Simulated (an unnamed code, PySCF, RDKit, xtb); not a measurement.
**CH5InSe: which of the isomers drawn lies lowest?**

A sample of isomers of CH5InSe is drawn. Aim: find which of them has the lowest free energy at 298.15 K, then its properties. The sample is small against all isomers, and the most stable one of this formula need not be in it. One structure proposed beforehand is put among the starts (marked given), to see whether the search confirms or beats it.

The funnel: GFN2-xTB relaxations, single points with a density functional, relaxations at PBE0-D4/def2-SVP, harmonic vibrations, and a last energy at a higher level. All values are calculated.

4 further runs of the same task are left out: 4 set aside as unsound or not needed.

### 1 Drawing up candidates

Isomers were taken from a list of plausible structures; this is a sample, not all of them. That gives 3 candidates.

Candidates are built by distance geometry, with a force field where one applies, in up to four conformers (letters a to d).

### 2 Search with GFN2-xTB

All 4 starts are relaxed the same way. One of them, c161a (given structure), in full:

Contents of start.xyz:

```xyz
8
c161a
C     -0.708690     1.185320    -0.504370
In     0.770790    -1.487490     0.725160
Se    -1.190640     0.056520     1.043680
H     -0.936950     2.217210    -0.255160
H      0.358920     1.075550    -0.713240
H     -1.295720     0.872060    -1.364050
H      1.920860    -0.918430    -0.450400
H      1.081440    -3.000730     1.518380
```

Run with:

```console
$ xtb start.xyz --gfn 2 --opt
```

Standard output (excerpt; [...] marks lines left out):

```text
* xtb version 6.7.1
[...]
          :  # basis functions                  29          :
[...]
          :  # electrons                        18          :
[...]
          :  Hamiltonian                  GFN2-xTB          :
[...]
          :  net charge                          0          :
          :  unpaired electrons                  0          :
[...]
   *** convergence criteria satisfied after 12 iterations ***
[...]
   *** GEOMETRY OPTIMIZATION CONVERGED AFTER 1 ITERATIONS ***
[...]
   *** convergence criteria satisfied after 3 iterations ***
[...]
         ::                     SUMMARY                     ::
         :::::::::::::::::::::::::::::::::::::::::::::::::::::
         :: total energy              -9.069337742182 Eh    ::
         :: gradient norm              0.000793659907 Eh/a0 ::
         :: HOMO-LUMO gap              3.131908344213 eV    ::
         ::.................................................::
         :: SCC energy                -9.133353112969 Eh    ::
         :: -> isotropic ES            0.010063956472 Eh    ::
         :: -> anisotropic ES          0.000691851692 Eh    ::
         :: -> anisotropic XC          0.003649793966 Eh    ::
         :: -> dispersion             -0.004422364115 Eh    ::
         :: repulsion energy           0.064015370787 Eh    ::
         :: add. restraining           0.000000000000 Eh    ::
         :: total charge              -0.000000000000 e     ::
         :::::::::::::::::::::::::::::::::::::::::::::::::::::
[...]
         9        2.0000           -0.3775422             -10.2734 (HOMO)
        10                         -0.2624467              -7.1415 (LUMO)
[...]
     #   Z          covCN         q      C6AA      α(0)
     1   6 C        3.747    -0.068    21.875     6.671
     2  49 In       2.664     0.202   274.552    31.328
     3  34 Se       1.824    -0.191   242.156    27.116
     4   1 H        0.925     0.077     2.014     2.219
     5   1 H        0.924     0.080     1.976     2.198
     6   1 H        0.925     0.070     2.086     2.258
     7   1 H        0.897    -0.108     5.878     3.794
     8   1 H        0.898    -0.061     4.387     3.277
[...]
     #   Z sym  total        # sym  WBO       # sym  WBO       # sym  WBO
 ---------------------------------------------------------------------------
     1   6 C    3.984 --     3 Se   1.022     4 H    0.969     6 H    0.968
                             5 H    0.941
     2  49 In   2.479 --     3 Se   0.956     8 H    0.704     7 H    0.693
     3  34 Se   2.347 --     1 C    1.022     2 In   0.956     7 H    0.160
                             8 H    0.158
     4   1 H    0.992 --     1 C    0.969
     5   1 H    0.994 --     1 C    0.941
     6   1 H    0.995 --     1 C    0.968
     7   1 H    0.988 --     2 In   0.693     3 Se   0.160     8 H    0.129
     8   1 H    0.994 --     2 In   0.704     3 Se   0.158     7 H    0.129
 ---------------------------------------------------------------------------
[...]
molecular dipole:
                 x           y           z       tot (Debye)
 q only:        0.044       0.394      -0.444
   full:        0.423       0.174      -0.604       1.925
molecular quadrupole (traceless):
[...]
          | TOTAL ENERGY               -9.069337742182 Eh   |
          | GRADIENT NORM               0.000793659907 Eh/α |
          | HOMO-LUMO GAP               3.131908344213 eV   |
           -------------------------------------------------
[...]
```

### 3 The minima found

4 of the 4 relaxations converged. 4 distinct structures remain:

| label | start | SMILES after | spin | energy (kcal/mol) |
| --- | --- | --- | --- | --- |
| c659a | drawn | [CH3][InH][SeH] | singlet | 0.0 |
| c161a | given | C[Se][InH2] | singlet | 1.9 |
| c161b | drawn | C[Se][InH2] | singlet | 2.1 |
| c178a | drawn | [SeH][CH2][InH2] ‡ | singlet | 41.7 |

‡ marks the bonded skeleton alone, with all bonds drawn single: no Lewis structure was assigned that passes a check against the bond lengths.

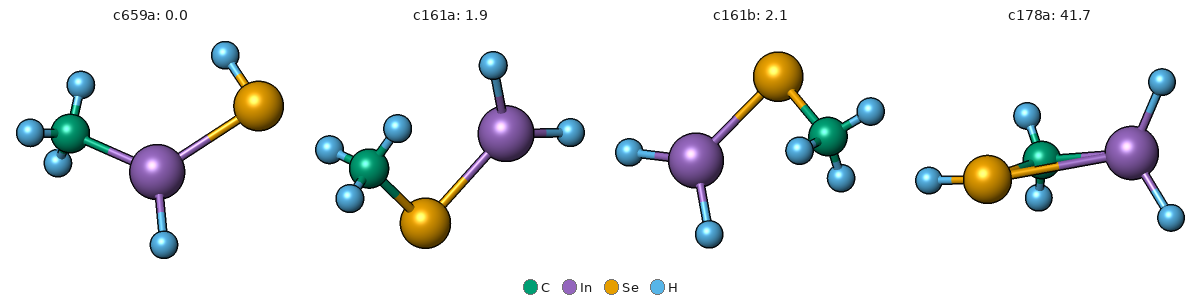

The 4 lowest minima that did not fall apart, with their GFN2-xTB energies in kcal/mol.

### 4 Screening with a density functional

A choice of the minima (the low ones first, few conformers of a pattern, up to a cap) and the lowest that fell apart get a single point at r2SCAN-D4/def2-SVP on the tight-binding geometry, and one at HF/STO-3G for comparison. The lowest singlets are also tried as triplets at the same geometry (label ending in t). The first, c161a:

Contents of input.yaml:

```yaml
crystal:
  periodic: [false, false, false]
  atoms:
    - {symbol: C, position_ang: [-0.708690, 1.185320, -0.504370]}
    - {symbol: In, position_ang: [0.770790, -1.487490, 0.725160]}
    - {symbol: Se, position_ang: [-1.190640, 0.056520, 1.043680]}
    - {symbol: H, position_ang: [-0.936950, 2.217210, -0.255160]}
    - {symbol: H, position_ang: [0.358920, 1.075550, -0.713240]}
    - {symbol: H, position_ang: [-1.295720, 0.872060, -1.364050]}
    - {symbol: H, position_ang: [1.920860, -0.918430, -0.450400]}
    - {symbol: H, position_ang: [1.081440, -3.000730, 1.518380]}
basis:
  gaussian: {orbitals: def2-SVP}
hamiltonian: {xc: r2scan, dispersion: d4}
scf: {lower_state_search: off}
output: {orbitals: {seedname: orbitals}}
```

Run with:

```console
$ dft run input.yaml --threads 2 --pin off --max-ram 5220MiB --events-out events.jsonl --progress --plain --runs-dir runs
```

Standard output (excerpt; [...] marks lines left out):

```text
Warning: RAYON_NUM_THREADS=2 ignored (pool sized by the plan → 2); use --threads N
Functional definition: r2SCAN
  name "r2SCAN"
[...]
1110 factors; their error is unknown
[...]
mean field -71634.33336505 eV, -2632.5131956705 hartree, gradient 3.0e-6 eV, S^2 0.000000; 0 other end points of the search recorded, 0 dependent functions left out
reference -71634.33337868 eV, -2632.5131961714 hartree; 33, 33 occupied and 64, 64 virtual orbitals, 1110 factors
Total energy: -71634.37025399 eV, -2632.5145513142 hartree
Checks for a lower state left out: stability, starts, cluster_reference, orbital_swaps, neighbouring_geometries, increment
```

Run time: 2.2 s. Hardware: 2 threads of Intel Xeon Platinum 8375C at 2.90GHz (Ice Lake), shared host.

Relative energies in kcal/mol, each column from its lowest structure that stays in one piece:

| label | SMILES | spin | GFN2-xTB | HF/STO-3G | r2SCAN-D4/def2-SVP |
| --- | --- | --- | --- | --- | --- |
| c659a | [CH3][InH][SeH] | singlet | 0.0 | 0.0 | 0.0 |
| c161a | C[Se][InH2] | singlet | 1.9 | 8.7 | 9.5 |
| c161b | C[Se][InH2] | singlet | 2.1 | 7.9 | 9.5 |
| c161at | C[Se][InH2] | triplet | – | – | 94.4 |
| c659at | [CH3][InH][SeH] | triplet | – | – | 95.4 |

### 5 Relaxing the best candidates

3 candidates are relaxed at PBE0-D4/def2-SVP (chosen among the lowest in one piece). The first, c161a:

Contents of input.yaml:

```yaml
crystal:
  periodic: [false, false, false]
  atoms:
    - symbol: C
      position_ang: [-0.708690, 1.185320, -0.504370]
    - symbol: In
      position_ang: [0.770790, -1.487490, 0.725160]
    - symbol: Se
      position_ang: [-1.190640, 0.056520, 1.043680]
    - symbol: H
      position_ang: [-0.936950, 2.217210, -0.255160]
    - symbol: H
      position_ang: [0.358920, 1.075550, -0.713240]
    - symbol: H
      position_ang: [-1.295720, 0.872060, -1.364050]
    - symbol: H
      position_ang: [1.920860, -0.918430, -0.450400]
    - symbol: H
      position_ang: [1.081440, -3.000730, 1.518380]
basis:
  gaussian: {orbitals: def2-SVP}
hamiltonian: {xc: pbe0, dispersion: d4}
scf: {lower_state_search: "off"}
relax: {f_tol: 0.003}
```

Run with:

```console
$ dft run input.yaml --threads 2 --pin off --max-ram 5220MiB --events-out events.jsonl --progress --plain --runs-dir runs
```

Standard output (excerpt; [...] marks lines left out):

```text
Warning: RAYON_NUM_THREADS=2 ignored (pool sized by the plan → 2); use --threads N
[...]
Functional definition: PBE0
  name "PBE0"
[...]
1127 factors; integrals over basis functions are off by at most 3.7e-4 eV
[...]
mean field -71624.18159091 eV, -2632.1401248518 hartree, gradient 5.0e-6 eV, S^2 0.000000; 0 other end points of the search recorded, 0 dependent functions left out
[...]
reference -71624.18162430 eV, -2632.1401260791 hartree; 33, 33 occupied and 64, 64 virtual orbitals, 1127 factors
relax step   1: F+E_penalty+E_count = -71624.32196845 eV  Δ(F+E_penalty+E_count) = +0.000e0 eV  max|allowed force component| = 3.932e-1 eV/Å  Δτ_max = 0.0000 Å  (13 SCF iters, accepted)
[...]
relax step   7: F+E_penalty+E_count = -71624.39627163 eV  Δ(F+E_penalty+E_count) = -1.567e-4 eV  max|allowed force component| = 4.091e-3 eV/Å  Δτ_max = 0.0206 Å  (19 SCF iters, accepted)
[...]
Total energy: -71624.39714776 eV, -2632.1480464200 hartree
Atom 0 at    -0.753427     1.201069    -0.526962 Å, force     0.001331     0.000250     0.000716 eV/Å
Atom 1 at     0.912206    -1.544164     0.708613 Å, force    -0.000144    -0.000196     0.000408 eV/Å
Atom 2 at    -1.190009    -0.178491     0.799303 Å, force     0.000659     0.000292    -0.000591 eV/Å
Atom 3 at    -0.788569     2.182236    -0.036196 Å, force     0.000032    -0.000113     0.000096 eV/Å
Atom 4 at     0.245222     1.043326    -0.953944 Å, force    -0.001784     0.000143     0.000197 eV/Å
Atom 5 at    -1.502078     1.165460    -1.328814 Å, force    -0.000072    -0.000143    -0.000905 eV/Å
Atom 6 at     2.090559    -0.954183    -0.407182 Å, force    -0.000200     0.000092    -0.000027 eV/Å
Atom 7 at     0.986105    -2.915244     1.745182 Å, force     0.000179    -0.000326     0.000106 eV/Å
Dipole moment:     0.221263     0.068303    -0.176276 e Å
Checks for a lower state left out: stability, starts, cluster_reference, orbital_swaps, neighbouring_geometries, increment
```

Run time: 76 s. Hardware: 2 threads of Intel Xeon Platinum 8375C at 2.90GHz (Ice Lake), shared host.

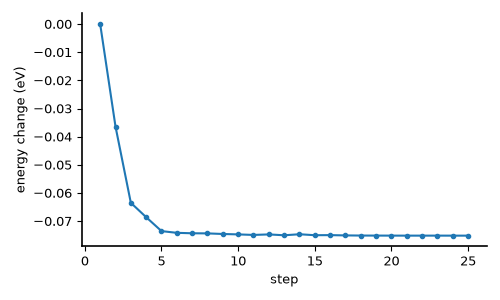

Energy along the run, all evaluated steps.

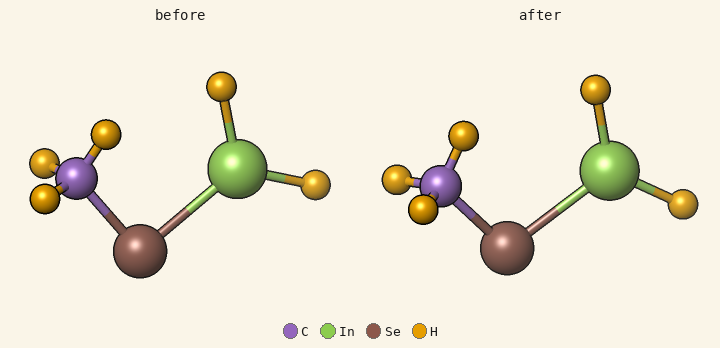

Before and after, at one scale.

After the run. Bond lengths: C1–Se3 1.963 Å, In2–Se3 2.509 Å, C1–H4 1.098 Å, C1–H5 1.097 Å, C1–H6 1.098 Å, In2–H7 1.727 Å, In2–H8 1.720 Å. Angles: C1–Se3–In2 99.9°, Se3–C1–H4 108.6°, Se3–C1–H5 111.4°, Se3–C1–H6 108.6°, Se3–In2–H7 114.2°, Se3–In2–H8 116.6°, H4–C1–H5 109.4°, H4–C1–H6 109.5°, H5–C1–H6 109.4°, H7–In2–H8 129.2°.

### 6 Ranking at PBE0-D4/def2-SVP

| label | spin | r2SCAN-D4/def2-SVP (kcal/mol) | PBE0-D4/def2-SVP, relaxed (kcal/mol) | time |
| --- | --- | --- | --- | --- |
| c659a | singlet | 0.0 | 0.0 | 23 s |
| c161a | singlet | 9.5 | 8.6 | 76 s |
| c161b | singlet | 9.5 | 8.7 | 26 s |

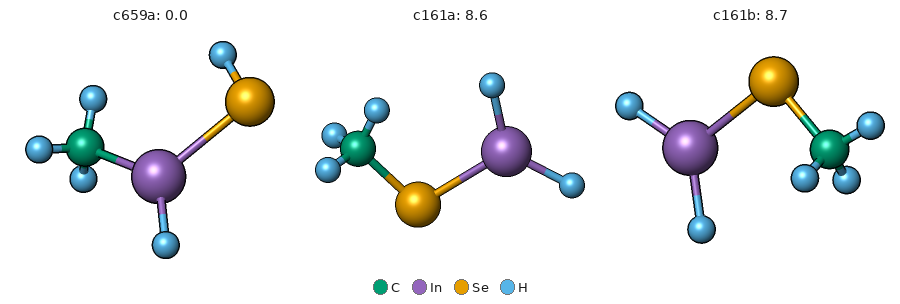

The relaxed structures, with energies at PBE0-D4/def2-SVP in kcal/mol.

### 7 Harmonic analysis of the finalists

The lowest few in one piece go on as finalists. Harmonic vibrations at PBE0-D4/def2-SVP test each finalist and give the zero-point energy and the thermal terms. The first, c161a:

Contents of input.yaml:

```yaml
crystal:
  periodic: [false, false, false]
  atoms:
    - symbol: C
      position_ang: [-0.753427, 1.201069, -0.526962]
    - symbol: In
      position_ang: [0.912206, -1.544164, 0.708613]
    - symbol: Se
      position_ang: [-1.190009, -0.178491, 0.799303]
    - symbol: H
      position_ang: [-0.788569, 2.182236, -0.036196]
    - symbol: H
      position_ang: [0.245222, 1.043326, -0.953944]
    - symbol: H
      position_ang: [-1.502078, 1.165460, -1.328814]
    - symbol: H
      position_ang: [2.090559, -0.954183, -0.407182]
    - symbol: H
      position_ang: [0.986105, -2.915244, 1.745182]
basis:
  gaussian:
    orbitals: def2-SVP
scf:
  lower_state_search: "off"
phonons: {}
hamiltonian:
  xc: {name: PBE0}
  dispersion: d4
```

Run with:

```console
$ dft run input.yaml --threads 2 --pin off --max-ram 5220MiB --events-out events.jsonl --progress --plain --runs-dir runs
```

Standard output (excerpt; [...] marks lines left out):

```text
Warning: RAYON_NUM_THREADS=2 ignored (pool sized by the plan → 2); use --threads N
[... 2 set-up lines as earlier in the session ...]
[...]
1126 factors; integrals over basis functions are off by at most 3.4e-4 eV
[...]
mean field -71624.25843774 eV, -2632.1429489210 hartree, gradient 4.4e-6 eV, S^2 0.000000; 0 other end points of the search recorded, 0 dependent functions left out
[...]
reference -71624.25847133 eV, -2632.1429501552 hartree; 33, 33 occupied and 64, 64 virtual orbitals, 1126 factors
[...]
1126 factors; integrals over basis functions are off by at most 3.4e-4 eV
mean field -71624.25826669 eV, -2632.1429426350 hartree, gradient 1.9e-6 eV, S^2 0.000000; 0 other end points of the search recorded, 0 dependent functions left out
[...]
reference -71624.25830028 eV, -2632.1429438692 hartree; 33, 33 occupied and 64, 64 virtual orbitals, 1126 factors
[...]
Atom 1 at     0.912206    -1.544164     0.708613 Å, force    -0.000309    -0.000193     0.000504 eV/Å
Atom 2 at    -1.190009    -0.178491     0.799303 Å, force     0.000844     0.000077    -0.000513 eV/Å
Atom 3 at    -0.788569     2.182236    -0.036196 Å, force     0.000031    -0.000105     0.000096 eV/Å
Atom 4 at     0.245222     1.043326    -0.953944 Å, force    -0.001864     0.000291     0.000131 eV/Å
Atom 5 at    -1.502078     1.165460    -1.328814 Å, force    -0.000072    -0.000138    -0.000919 eV/Å
Atom 6 at     2.090559    -0.954183    -0.407182 Å, force    -0.000193     0.000094    -0.000037 eV/Å
Atom 7 at     0.986105    -2.915244     1.745182 Å, force     0.000158    -0.000306     0.000096 eV/Å
Dipole moment:     0.221266     0.068299    -0.176274 e Å
Vibrations: 45.85 140.36 212.19 245.71 369.46 501.10 574.17 609.86 913.09 915.60 1297.29 1442.15 1450.30 1796.01 1824.87 3077.88 3199.29 3200.34 cm⁻¹, zero-point energy 1.352390 eV
Checks for a lower state left out: stability, starts, cluster_reference, orbital_swaps, neighbouring_geometries, increment
```

It took 2 min on 2 threads of Intel Xeon Platinum 8375C at 2.90GHz (Ice Lake), shared host.

### 8 c161b is a saddle point: moving off it

The lowest mode of c161b is imaginary, 33i cm⁻¹. The structure is pushed 0.25 Å along it and relaxed again.

Contents of input.yaml:

```yaml
crystal:
  periodic: [false, false, false]
  atoms:
    - {symbol: C, position_ang: [0.452981, 0.645831, 0.174068]}
    - {symbol: In, position_ang: [3.511843, -0.847474, 0.661641]}
    - {symbol: Se, position_ang: [1.799083, 0.727197, 1.591336]}
    - {symbol: H, position_ang: [-0.501353, 1.053915, 0.612153]}
    - {symbol: H, position_ang: [0.761672, 1.284807, -0.704585]}
    - {symbol: H, position_ang: [0.287287, -0.414056, -0.159539]}
    - {symbol: H, position_ang: [3.086520, -1.628625, -0.820675]}
    - {symbol: H, position_ang: [4.949292, -1.041530, 1.593612]}
basis:
  gaussian: {orbitals: def2-SVP}
hamiltonian: {xc: {name: PBE0}, dispersion: d4}
relax: {f_tol: 0.003}
scf: {lower_state_search: off}
```

Run with:

```console
$ dft run input.yaml --threads 2 --pin off --max-ram 5220MiB --events-out events.jsonl --progress --plain --runs-dir runs
```

Standard output (excerpt; [...] marks lines left out):

```text
Warning: RAYON_NUM_THREADS=2 ignored (pool sized by the plan → 2); use --threads N
[...]
[... 2 set-up lines as earlier in the session ...]
[...]
1126 factors; integrals over basis functions are off by at most 4.1e-4 eV
[...]
mean field -71624.21196722 eV, -2632.1412411608 hartree, gradient 4.2e-6 eV, S^2 0.000000; 0 other end points of the search recorded, 0 dependent functions left out
[...]
reference -71624.21200123 eV, -2632.1412424107 hartree; 33, 33 occupied and 64, 64 virtual orbitals, 1126 factors
relax step   1: F+E_penalty+E_count = -71624.35051510 eV  Δ(F+E_penalty+E_count) = +0.000e0 eV  max|allowed force component| = 8.329e-1 eV/Å  Δτ_max = 0.0000 Å  (13 SCF iters, accepted)
[...]
relax step  10: F+E_penalty+E_count = -71624.39408351 eV  Δ(F+E_penalty+E_count) = -6.294e-5 eV  max|allowed force component| = 9.845e-2 eV/Å  Δτ_max = 0.0720 Å  (18 SCF iters, accepted)
[...]
Total energy: -71624.39714537 eV, -2632.1480463323 hartree
Atom 0 at     0.488334     0.698246     0.125721 Å, force     0.002346    -0.001256    -0.000076 eV/Å
Atom 1 at     3.470008    -0.912577     0.723879 Å, force    -0.001163    -0.000732    -0.000345 eV/Å
Atom 2 at     1.955922     0.969439     1.400638 Å, force    -0.000162     0.001199     0.000721 eV/Å
Atom 3 at    -0.436606     0.519630     0.689009 Å, force    -0.000677     0.000116     0.000048 eV/Å
Atom 4 at     0.378840     1.606783    -0.480314 Å, force    -0.000461     0.001045    -0.000005 eV/Å
Atom 5 at     0.684203    -0.157181    -0.533265 Å, force    -0.000085    -0.000591     0.000244 eV/Å
Atom 6 at     2.866613    -1.869632    -0.580546 Å, force     0.000428    -0.000329    -0.000483 eV/Å
Atom 7 at     4.940011    -1.074643     1.602889 Å, force    -0.000225     0.000549    -0.000105 eV/Å
Dipole moment:    -0.067639    -0.182799    -0.215809 e Å
Checks for a lower state left out: stability, starts, cluster_reference, orbital_swaps, neighbouring_geometries, increment
```

Run time: 91 s. Hardware: 2 threads of Intel Xeon Platinum 8375C at 2.90GHz (Ice Lake), shared host.

The energy changes by -0.09 kcal/mol.

### 9 Thermal terms of the finalists

At 298.15 K and 1 atm, ideal gas, rigid rotor and harmonic oscillator:

| label | SMILES | spin | point group | lowest mode (cm⁻¹) | zero-point (kcal/mol) | G − E (kcal/mol) |
| --- | --- | --- | --- | --- | --- | --- |
| c659a | [CH3][InH][SeH] | singlet | C1 | 9 | 31.0 | 9.5 |
| c161a | C[Se][InH2] | singlet | Cs | 46 | 31.2 | 10.8 |

### 10 Last filter: a higher level

Each finalist gets a single point at CCSD(T)/def2-SVP + MP2/def2-TZVPP - MP2/def2-SVP.

c659a, CCSD(T)/def2-SVP:

Contents of input.yaml:

```yaml
crystal:
  periodic: [false, false, false]
  atoms:
    - {symbol: C, position_ang: [0.629390, 0.357380, -0.082647]}
    - {symbol: In, position_ang: [2.048520, -0.705739, 1.143600]}
    - {symbol: Se, position_ang: [4.503077, -0.279001, 0.698014]}
    - {symbol: H, position_ang: [-0.083856, 0.901958, 0.553569]}
    - {symbol: H, position_ang: [0.064982, -0.358944, -0.698407]}
    - {symbol: H, position_ang: [1.144908, 1.069118, -0.741454]}
    - {symbol: H, position_ang: [1.771320, -1.838341, 2.415652]}
    - {symbol: H, position_ang: [4.211641, 0.678177, -0.381420]}
basis:
  gaussian: {orbitals: def2-SVP}
correlation: {method: ccsd_t, frozen_orbitals: {H: 0, Se: 9, In: 4, C: 1}}
```

Run with:

```console
$ dft run input.yaml --threads 2 --pin off --max-ram 5220MiB --events-out events.jsonl --progress --plain --runs-dir runs
```

Standard output (excerpt; [...] marks lines left out):

```text
Warning: RAYON_NUM_THREADS=2 ignored (pool sized by the plan → 2); use --threads N
Functional definition: HF
  name "HF"
[...]
1053 factors; integrals over basis functions are off by at most 1.0e-3 eV
[...]
mean field -71552.99267746 eV, -2629.5239805364 hartree, gradient 5.7e-6 eV, S^2 0.000000; 0 other end points of the search recorded, 0 dependent functions left out
14 core orbitals not correlated: weight in the atoms' cores, before any rotation towards them, 1.000 or more for the frozen orbitals, at most 0.000 for the correlated occupied ones
reference -71552.99267746 eV, -2629.5239805364 hartree; 19, 19 occupied and 64, 64 virtual orbitals, 1053 factors
second order -12.95780574 eV of doubles, -0.00000000 eV of singles
cycle   1  -13.43945980 eV  change   -4.8e-1 eV  update   8.3e-2
[...]
cycle   9  -13.88537053 eV  change    1.2e-5 eV  update   1.7e-5
perturbative correction -0.39631804 eV, -0.0145644192 hartree
Total energy: -71567.27436603 eV, -2630.0488229108 hartree
```

Wall time 7.8 s (2 threads of Intel Xeon Platinum 8375C at 2.90GHz (Ice Lake), shared host).

[end of part 1 of 2]
